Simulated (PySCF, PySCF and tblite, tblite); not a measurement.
**C₄H₈O: conformers and averaged spectra**

Aim: find the conformers of C₄H₈O (`CCCC=O`), weigh them, and average their properties.

Computed with tblite 0.8.0 (tight binding) and PySCF 2.14.0 (DFT, with response routines of our own); each step states its level. Atoms count from 0 throughout.

## 1. The molecule as given

13 atoms, charge 0, multiplicity 1; geometry from: MMFF94s geometry.

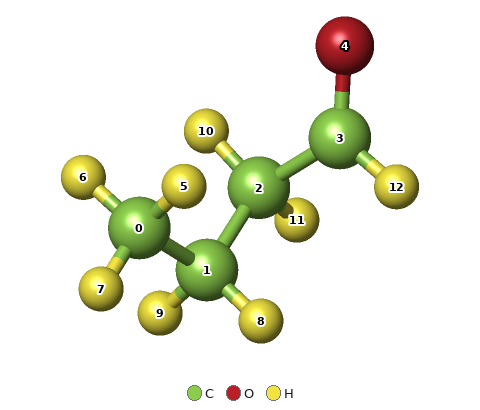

The starting geometry (carbon green, oxygen red, hydrogen yellow), atoms numbered.

## 2. GFN2-xTB relaxation, conformer 1

What the job is given:

```
{"job": {"xc": "GFN2-xTB", "basis": "xTB", "kind": "relax"}, "charge": 0, "multiplicity": 1}
C      1.396000    -0.388400     0.560300
C      0.609700     0.196700    -0.625800
C     -0.851000    -0.196400    -0.588300
C     -1.593400     0.516400     0.513500
O     -2.285500    -0.080100     1.355300
H      1.006200     0.000300     1.510900
H      1.315300    -1.474600     0.576300
H      2.452300    -0.113500     0.488800
H      0.728900     1.279800    -0.616300
H      1.058300    -0.180100    -1.540800
H     -0.986800    -1.277000    -0.484000
H     -1.339900     0.106700    -1.528900
H     -1.514400     1.610500     0.545300
```

Command:

```
> OMP_NUM_THREADS=1 python ens_run.py task.json out
```

The driver reads the study from task.json and runs its stages one after another.

Standard output:

```text
step      E/eV     max force
  0    -453.92465    3.204
  1    -453.93021    4.074
  2    -454.01376    0.501
  3    -454.01686    0.205
  4    -454.01889    0.199
  5    -454.02023    0.209
  6    -454.02131    0.089
  7    -454.02186    0.087
  8    -454.02238    0.103
  9    -454.02284    0.121
 10    -454.02326    0.081
 11    -454.02361    0.054
 12    -454.02393    0.056
 13    -454.02424    0.077
 14    -454.02455    0.060
 15    -454.02485    0.053
 16    -454.02518    0.055
 17    -454.02553    0.077
 18    -454.02584    0.071
 19    -454.02614    0.042
 20    -454.02644    0.069
 21    -454.02672    0.066
 22    -454.02692    0.040
 23    -454.02692    0.040
 24    -454.02699    0.046
 25    -454.02712    0.033
 26    -454.02722    0.021
 27    -454.02729    0.023
 28    -454.02737    0.021
 29    -454.02746    0.024
 30    -454.02758    0.031
 31    -454.02770    0.027
 32    -454.02782    0.031
 33    -454.02794    0.036
 34    -454.02809    0.037
 35    -454.02826    0.035
 36    -454.02841    0.031
 37    -454.02852    0.030
 38    -454.02861    0.026
 39    -454.02872    0.032
 40    -454.02882    0.025
 41    -454.02891    0.032
 42    -454.02898    0.033
 43    -454.02907    0.031
 44    -454.02919    0.031
 45    -454.02932    0.031
 46    -454.02943    0.032
 47    -454.02953    0.032
 48    -454.02963    0.031
 49    -454.02972    0.024
 50    -454.02979    0.025
 51    -454.02986    0.022
 52    -454.02993    0.027
 53    -454.02998    0.019
 54    -454.03001    0.015
 55    -454.03004    0.015
 56    -454.03006    0.017
 57    -454.03008    0.018
 58    -454.03011    0.011
 59    -454.03012    0.011
 60    -454.03014    0.013
 61    -454.03016    0.015
 62    -454.03018    0.012
 63    -454.03019    0.010
 64    -454.03021    0.011
 65    -454.03022    0.014
 66    -454.03023    0.012
 67    -454.03024    0.009
 68    -454.03025    0.008
 69    -454.03025    0.008
 70    -454.03026    0.007
 71    -454.03026    0.005
 72    -454.03026    0.005
 73    -454.03027    0.006
 74    -454.03027    0.008
 75    -454.03028    0.010
 76    -454.03029    0.010
 77    -454.03030    0.009
 78    -454.03031    0.008
 79    -454.03032    0.011
 80    -454.03033    0.012
 81    -454.03034    0.009
 82    -454.03034    0.004
```

The energy fell by 0.106 eV, and the atoms moved 0.09 Å (root mean square).

**GFN2-xTB relaxation, conformer 2**

What the job is given:

```
{"job": {"xc": "GFN2-xTB", "basis": "xTB", "kind": "relax"}, "charge": 0, "multiplicity": 1}
C     -1.743700    -0.295500    -0.198900
C     -0.460300     0.486500    -0.043000
C      0.760800    -0.450600    -0.008900
C      2.017500     0.358800     0.135700
O      2.976900     0.246000    -0.605700
H     -1.761300    -0.856500    -1.139400
H     -1.894600    -0.994800     0.623100
H     -2.598800     0.398200    -0.205800
H     -0.350900     1.201000    -0.851400
H     -0.500500     1.063800     0.899200
H      0.808500    -1.028800    -0.941000
H      0.685900    -1.148900     0.830100
H      2.056100     1.021200     1.031400
```

Standard output:

```text
step      E/eV     max force
  0    -453.96790    1.555
  1    -453.98356    1.954
  2    -454.00685    0.312
  3    -454.01038    0.223
  4    -454.01311    0.076
  5    -454.01355    0.065
  6    -454.01456    0.076
  7    -454.01483    0.054
  8    -454.01502    0.030
  9    -454.01502    0.030
 10    -454.01509    0.027
 11    -454.01535    0.042
 12    -454.01540    0.054
 13    -454.01547    0.040
 14    -454.01560    0.026
 15    -454.01564    0.024
 16    -454.01575    0.020
 17    -454.01580    0.016
 18    -454.01583    0.012
 19    -454.01585    0.014
 20    -454.01590    0.019
 21    -454.01596    0.023
 22    -454.01604    0.026
 23    -454.01612    0.024
 24    -454.01621    0.023
 25    -454.01631    0.026
 26    -454.01645    0.034
 27    -454.01657    0.035
 28    -454.01667    0.028
 29    -454.01675    0.023
 30    -454.01687    0.027
 31    -454.01706    0.041
 32    -454.01729    0.042
 33    -454.01747    0.033
 34    -454.01758    0.037
 35    -454.01767    0.031
 36    -454.01773    0.031
 37    -454.01777    0.015
 38    -454.01780    0.013
 39    -454.01781    0.009
 40    -454.01782    0.006
 41    -454.01782    0.005
 42    -454.01782    0.005
 43    -454.01783    0.004
```

Relaxing gained 0.050 eV and moved the atoms by 0.07 Å on average (rms).

**GFN2-xTB relaxation, conformer 3**

What the job is given:

```
{"job": {"xc": "GFN2-xTB", "basis": "xTB", "kind": "relax"}, "charge": 0, "multiplicity": 1}
C     -1.750000     0.303200     0.050100
C     -0.283800     0.619900    -0.116100
C      0.574800    -0.656000    -0.051700
C      2.040500    -0.366000    -0.217600
O      2.529200     0.739100    -0.352600
H     -1.962500    -0.182300     1.008000
H     -2.344500     1.232300     0.007400
H     -2.102500    -0.349000    -0.745000
H     -0.111800     1.131500    -1.057400
H      0.028900     1.304200     0.691200
H      0.271800    -1.340700    -0.859200
H      0.422200    -1.170100     0.903500
H      2.683300    -1.265700    -0.167300
```

Standard output:

```text
step      E/eV     max force
  0    -453.99235    1.407
  1    -454.00382    1.826
  2    -454.02181    0.201
  3    -454.02363    0.116
  4    -454.02515    0.060
  5    -454.02546    0.059
  6    -454.02577    0.050
  7    -454.02604    0.040
  8    -454.02620    0.025
  9    -454.02620    0.025
 10    -454.02623    0.021
 11    -454.02627    0.021
 12    -454.02629    0.010
 13    -454.02630    0.008
 14    -454.02632    0.016
 15    -454.02634    0.019
 16    -454.02636    0.013
 17    -454.02637    0.010
 18    -454.02639    0.010
 19    -454.02640    0.014
 20    -454.02641    0.012
 21    -454.02642    0.010
 22    -454.02643    0.008
 23    -454.02644    0.008
 24    -454.02644    0.008
 25    -454.02645    0.007
 26    -454.02645    0.005
 27    -454.02645    0.005
 28    -454.02646    0.006
 29    -454.02646    0.004
```

Relaxing gained 0.034 eV and moved the atoms by 0.01 Å on average (rms).

## 3. GFN2-xTB relaxation, conformer 4

What the job is given:

```
{"job": {"xc": "GFN2-xTB", "basis": "xTB", "kind": "relax"}, "charge": 0, "multiplicity": 1}
C      1.471200    -0.533000     0.186100
C      0.577800     0.652300    -0.217600
C     -0.827500     0.525200     0.341000
C     -1.690300    -0.480200    -0.393800
O     -1.342300    -1.120300    -1.369800
H      2.472700    -0.387200    -0.199300
H      1.524500    -0.621900     1.272200
H      1.086800    -1.467100    -0.213800
H      1.040900     1.560900     0.189500
H      0.564900     0.741800    -1.295300
H     -1.350200     1.491300     0.235500
H     -0.827100     0.263000     1.402500
H     -2.705900    -0.624500     0.045200
```

Standard output:

```text
step      E/eV     max force
  0    -453.97061    1.597
  1    -453.98284    1.999
  2    -454.00468    0.184
  3    -454.00666    0.134
  4    -454.00890    0.108
  5    -454.00976    0.109
  6    -454.01065    0.074
  7    -454.01120    0.058
  8    -454.01160    0.045
  9    -454.01180    0.036
 10    -454.01180    0.036
 11    -454.01188    0.032
 12    -454.01206    0.060
 13    -454.01215    0.055
 14    -454.01225    0.053
 15    -454.01236    0.030
 16    -454.01242    0.037
 17    -454.01254    0.038
 18    -454.01266    0.036
 19    -454.01279    0.036
 20    -454.01289    0.029
 21    -454.01295    0.016
 22    -454.01299    0.015
 23    -454.01302    0.014
 24    -454.01305    0.015
 25    -454.01309    0.014
 26    -454.01311    0.012
 27    -454.01313    0.013
 28    -454.01314    0.009
 29    -454.01316    0.010
 30    -454.01317    0.009
 31    -454.01317    0.008
 32    -454.01318    0.009
 33    -454.01320    0.010
 34    -454.01322    0.011
 35    -454.01323    0.013
 36    -454.01325    0.012
 37    -454.01328    0.014
 38    -454.01331    0.013
 39    -454.01334    0.015
 40    -454.01336    0.011
 41    -454.01337    0.006
 42    -454.01337    0.004
 43    -454.01337    0.004
```

Gain 0.043 eV; displacement 0.03 Å root mean square.

## 4. DFT optimisation, start 1: PBE0-D3(BJ)/def2-SVP

What the job is given:

```
{"job": {"kind": "geom", "xc": "PBE0", "basis": "def2-SVP", "d3": "d3bj", "grid": 1, "maxiter": 40}, "charge": 0, "multiplicity": 1}
C      1.373628    -0.349936     0.565027
C      0.617435     0.181435    -0.646762
C     -0.861621    -0.202342    -0.591713
C     -1.570953     0.459961     0.551600
O     -2.370190    -0.061693     1.275757
H      0.949725     0.048368     1.484374
H      1.312967    -1.435047     0.605957
H      2.422321    -0.066564     0.516115
H      0.706916     1.269572    -0.687793
H      1.058625    -0.224008    -1.559253
H     -0.983519    -1.284294    -0.517974
H     -1.360082     0.136216    -1.505436
H     -1.299640     1.528817     0.676238
```

Standard output:

```text
step      E/eV     max force
  0     -6313.52750   0.7198
  1     -6313.56057   0.1705
  2     -6313.56109   0.1179
  3     -6313.56142   0.0697
  4     -6313.56152   0.0650
  5     -6313.56156   0.0148
```

It took 23 s on 1 thread of Arm Neoverse V1, shared host; peak memory 0.44 GiB.

The energy fell by 0.034 eV, and the atoms moved 0.05 Å (root mean square).

## 5. DFT optimisation, start 2: PBE0-D3(BJ)/def2-SVP

What the job is given:

```
{"job": {"kind": "geom", "xc": "PBE0", "basis": "def2-SVP", "d3": "d3bj", "grid": 1, "maxiter": 40}, "charge": 0, "multiplicity": 1}
C     -1.757079    -0.295009    -0.173548
C     -0.460553     0.494895    -0.047576
C      0.759593    -0.427985    -0.063214
C      2.037041     0.325390     0.153153
O      3.048549     0.180220    -0.472220
H     -1.768179    -0.864702    -1.099772
H     -1.865835    -0.988800     0.657160
H     -2.611934     0.376610    -0.173612
H     -0.384527     1.203675    -0.874630
H     -0.469836     1.066734     0.883206
H      0.817417    -0.983488    -1.000805
H      0.671879    -1.148837     0.756111
H      1.979078     1.061784     0.981197
```

Standard output:

```text
step      E/eV     max force
  0     -6313.52003   0.8049
  1     -6313.55180   0.1670
  2     -6313.55139   0.0256
  3     -6313.55225   0.0827
  4     -6313.55244   0.0136
```

Run time: 18 s. Hardware: 1 thread of Arm Neoverse V1, shared host; peak memory 0.43 GiB.

The energy fell by 0.032 eV, and the atoms moved 0.03 Å (root mean square).

## 6. DFT optimisation, start 3: PBE0-D3(BJ)/def2-SVP

What the job is given:

```
{"job": {"kind": "geom", "xc": "PBE0", "basis": "def2-SVP", "d3": "d3bj", "grid": 1, "maxiter": 40}, "charge": 0, "multiplicity": 1}
C     -1.764946     0.306531     0.049579
C     -0.284080     0.624194    -0.106576
C      0.573605    -0.636775    -0.056253
C      2.038983    -0.357819    -0.207221
O      2.598227     0.654316     0.105095
H     -1.954972    -0.182212     1.003007
H     -2.354106     1.219079     0.009879
H     -2.102803    -0.353385    -0.746858
H     -0.111372     1.131221    -1.057333
H      0.035997     1.301298     0.687173
H      0.285197    -1.333459    -0.849171
H      0.432159    -1.164165     0.891931
H      2.600546    -1.204924    -0.654436
```

Standard output:

```text
step      E/eV     max force
  0     -6313.53621   0.9273
  1     -6313.58997   0.3586
  2     -6313.59130   1.3560
  3     -6313.56342   0.9547
  4     -6313.60561   0.6328
  5     -6313.60938   0.2510
  6     -6313.61284   0.1350
  7     -6313.61532   0.2756
  8     -6313.61766   0.5152
  9     -6313.61892   0.0890
 10     -6313.61984   0.0886
 11     -6313.62051   0.1879
 12     -6313.62077   0.0506
 13     -6313.62091   0.0177
```

Wall time 52 s (1 thread of Arm Neoverse V1, shared host); peak memory 0.43 GiB.

The energy fell by 0.085 eV, and the atoms moved 0.17 Å (root mean square).

## 7. DFT optimisation, start 4: PBE0-D3(BJ)/def2-SVP

What the job is given:

```
{"job": {"kind": "geom", "xc": "PBE0", "basis": "def2-SVP", "d3": "d3bj", "grid": 1, "maxiter": 40}, "charge": 0, "multiplicity": 1}
C      1.453347    -0.533981     0.187110
C      0.593946     0.662473    -0.202668
C     -0.831530     0.533409     0.330713
C     -1.650992    -0.494273    -0.394026
O     -1.229518    -1.411541    -1.038394
H      2.460654    -0.420412    -0.205631
H      1.515612    -0.626586     1.269917
H      1.029539    -1.449277    -0.217102
H      1.042266     1.578528     0.187382
H      0.554097     0.738605    -1.290469
H     -1.367989     1.482777     0.233695
H     -0.828672     0.278802     1.394028
H     -2.743828    -0.321842    -0.296742
```

Standard output:

```text
step      E/eV     max force
  0     -6313.53747   0.9494
  1     -6313.59944   0.2634
  2     -6313.59821   1.3330
  3     -6313.60223   0.3947
  4     -6313.61182   0.2066
  5     -6313.61632   0.5116
  6     -6313.61837   0.3014
  7     -6313.62045   0.1377
  8     -6313.62256   0.0718
  9     -6313.62339   0.1046
 10     -6313.62348   0.0652
 11     -6313.62369   0.0785
 12     -6313.62375   0.0181
```

Run time: 49 s. Hardware: 1 thread of Arm Neoverse V1, shared host; peak memory 0.44 GiB.

Gain 0.086 eV; displacement 0.15 Å root mean square.

## 8. DFT optimisation, start 5: PBE0-D3(BJ)/def2-SVP

What the job is given:

```
{"job": {"kind": "geom", "xc": "PBE0", "basis": "def2-SVP", "d3": "d3bj", "grid": 1, "maxiter": 40}, "charge": 0, "multiplicity": 1}
C     -1.462391     0.541458     0.079075
C     -0.554333    -0.615985    -0.311703
C      0.796539    -0.576766     0.393992
C      1.695949     0.484921    -0.184351
O      2.785992     0.240400    -0.692405
H     -1.040176     1.503408    -0.225970
H     -2.437093     0.435253    -0.407895
H     -1.626077     0.563972     1.161197
H     -1.059830    -1.553263    -0.050919
H     -0.415646    -0.614726    -1.399236
H      1.298561    -1.543409     0.273711
H      0.683161    -0.389066     1.466494
H      1.335344     1.523804    -0.101988
```

Standard output:

```text
step      E/eV     max force
  0     -6313.44502   2.4145
  1     -6313.50456   0.6054
  2     -6313.50786   0.0652
  3     -6313.50814   0.0293
  4     -6313.50834   0.0149
```

It took 19 s on 1 thread of Arm Neoverse V1, shared host; peak memory 0.43 GiB.

The energy fell by 0.063 eV, and the atoms moved 0.07 Å (root mean square).

## 9. Shieldings, conformer 1: PBE0/pcSseg-1

What the job is given:

```
{"job": {"xc": "PBE0", "basis": "pcSseg-1", "kind": "nmr", "pop": true}, "charge": 0, "multiplicity": 1}
C      1.393502    -0.359272     0.565358
C      0.617654     0.171772    -0.630245
C     -0.865070    -0.192546    -0.595041
C     -1.596990     0.467482     0.540189
O     -2.338265    -0.087074     1.305455
H      0.999858     0.038496     1.515002
H      1.332246    -1.457617     0.622996
H      2.457551    -0.085322     0.507900
H      0.718552     1.270645    -0.684476
H      1.056535    -0.213365    -1.564750
H     -1.024577    -1.279923    -0.521953
H     -1.352624     0.154186    -1.525197
H     -1.402759     1.573023     0.630899
```

Standard output:

```text
coarse grid: 10392 points
cycle   1  E = -231.9923426217  dE =  4.614e-01  |g| = 7.643e-01  |ddm| = 2.964e+00
cycle   2  E = -231.6338851274  dE =  3.585e-01  |g| = 1.559e+00  |ddm| = 2.010e+00
cycle   3  E = -232.1083428342  dE = -4.745e-01  |g| = 1.442e-01  |ddm| = 1.542e+00
cycle   4  E = -232.1127944375  dE = -4.452e-03  |g| = 5.969e-02  |ddm| = 1.519e-01
cycle   5  E = -232.1136166224  dE = -8.222e-04  |g| = 9.044e-03  |ddm| = 4.929e-02
cycle   6  E = -232.1136328826  dE = -1.626e-05  |g| = 3.104e-03  |ddm| = 7.688e-03
cycle   7  E = -232.1136348345  dE = -1.952e-06  |g| = 8.436e-04  |ddm| = 3.378e-03
final grid: 99016 points
cycle   8  E = -232.1543348351  dE = -6.796e-06  |g| = 1.219e-02  |ddm| = 1.867e-02
cycle   9  E = -232.1542579265  dE =  7.691e-05  |g| = 2.352e-02  |ddm| = 2.305e-02
cycle  10  E = -232.1543640445  dE = -1.061e-04  |g| = 2.048e-03  |ddm| = 1.606e-02
cycle  11  E = -232.1543649698  dE = -9.253e-07  |g| = 1.486e-04  |ddm| = 1.514e-03
cycle  12  E = -232.1543649745  dE = -4.638e-09  |g| = 5.481e-05  |ddm| = 1.983e-04
cycle  13  E = -232.1543649751  dE = -6.542e-10  |g| = 1.481e-05  |ddm| = 5.228e-05
converged SCF energy = -232.1543649751

GIAO shielding tensors (ppm)
atom      isotropic    diamagn.    paramagn.     s11        s22        s33       span
  0 C      168.992     247.713     -78.720    157.759    165.147    184.070     26.311
  1 C      165.270     247.606     -82.335    160.178    164.066    171.566     11.388
  2 C      136.101     251.020    -114.919    115.125    133.385    159.793     44.668
  3 C      -22.441     249.032    -271.472   -118.812    -32.450     83.940    202.752
  4 O     -387.353     397.099    -784.451  -1022.291   -473.076    333.309   1355.600
  5 H       30.508      30.274       0.234     26.420     29.055     36.048      9.628
  6 H       30.468      29.925       0.542     26.602     28.260     36.541      9.939
  7 H       30.140      28.695       1.444     25.692     27.551     37.176     11.485
  8 H       29.415      30.946      -1.530     24.977     28.158     35.111     10.134
  9 H       29.749      30.309      -0.560     25.201     28.163     35.883     10.683
 10 H       29.321      31.255      -1.934     26.634     28.491     32.838      6.204
 11 H       29.046      29.654      -0.607     25.508     27.350     34.282      8.774
 12 H       21.586      28.420      -6.834     19.106     20.547     25.105      5.998
```

It took 13 s on 1 thread of Arm Neoverse V1, shared host; peak memory 0.6 GiB.

Key values: HOMO -7.34 eV, LUMO -0.63 eV; dipole 2.92 D.

The fields below are evaluated on a grid from the run's orbitals.

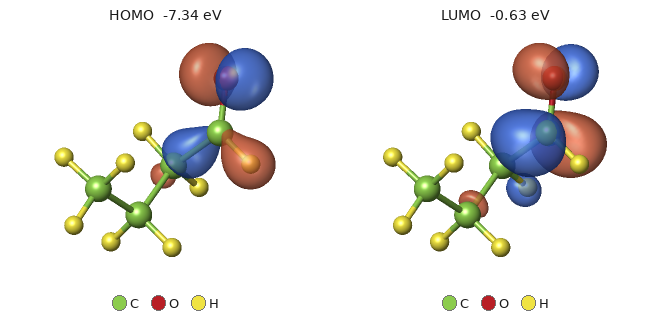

PBE0/pcSseg-1 orbitals near the gap, drawn at the value that encloses 70 % of each; the two colours are the two signs.

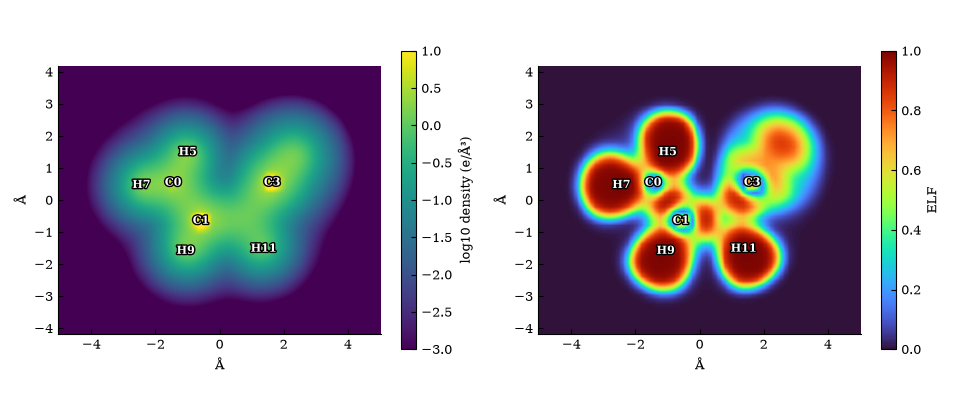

Density (left) and ELF (right) in a plane through or near 7 of the atoms.

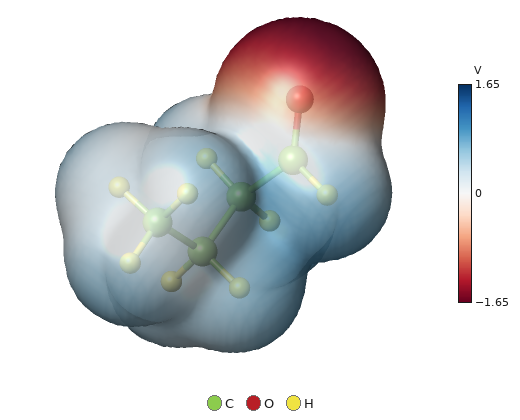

Electrostatic potential on the surface of density 0.002 e/bohr³; red is low, blue high. It runs from -1.65 V near O4 to 1.00 V near H11.

## 10. Single-point energy, conformer 1: PBE0/def2-TZVP

The job, as its differences from that of step 9:

```diff
@@ -1,2 +1,2 @@
-{"job": {"xc": "PBE0", "basis": "pcSseg-1", "kind": "nmr", "pop": true}, "charge": 0, "multiplicity": 1}
+{"job": {"xc": "PBE0", "basis": "def2-TZVP", "kind": "sp"}, "charge": 0, "multiplicity": 1}
 C      1.393502    -0.359272     0.565358
```

Standard output:

```text
coarse grid: 10392 points
cycle   1  E = -232.1519366199  dE =  4.537e-01  |g| = 7.812e-01  |ddm| = 2.478e+00
cycle   2  E = -231.7638222567  dE =  3.881e-01  |g| = 1.619e+00  |ddm| = 3.916e+00
cycle   3  E = -232.2714107702  dE = -5.076e-01  |g| = 1.552e-01  |ddm| = 3.280e+00
cycle   4  E = -232.2764071522  dE = -4.996e-03  |g| = 6.611e-02  |ddm| = 1.450e-01
cycle   5  E = -232.2774102126  dE = -1.003e-03  |g| = 9.876e-03  |ddm| = 5.007e-02
cycle   6  E = -232.2774303512  dE = -2.014e-05  |g| = 3.223e-03  |ddm| = 8.334e-03
cycle   7  E = -232.2774324441  dE = -2.093e-06  |g| = 9.226e-04  |ddm| = 5.420e-03
final grid: 99016 points
cycle   8  E = -232.2680437792  dE = -3.915e-05  |g| = 1.154e-02  |ddm| = 4.873e-02
cycle   9  E = -232.2679772569  dE =  6.652e-05  |g| = 2.198e-02  |ddm| = 2.142e-02
cycle  10  E = -232.2680692284  dE = -9.197e-05  |g| = 2.212e-03  |ddm| = 1.724e-02
cycle  11  E = -232.2680702376  dE = -1.009e-06  |g| = 2.458e-04  |ddm| = 2.254e-03
cycle  12  E = -232.2680702518  dE = -1.426e-08  |g| = 7.210e-05  |ddm| = 2.479e-04
cycle  13  E = -232.2680702530  dE = -1.146e-09  |g| = 2.016e-05  |ddm| = 8.433e-05
cycle  14  E = -232.2680702531  dE = -8.873e-11  |g| = 4.305e-06  |ddm| = 1.667e-05
converged SCF energy = -232.2680702531
```

Wall time 7.7 s (1 thread of Arm Neoverse V1, shared host); peak memory 0.85 GiB.

This run: HOMO -7.35 eV, LUMO -0.68 eV; dipole 2.96 D.

[end of part 1 of 3]
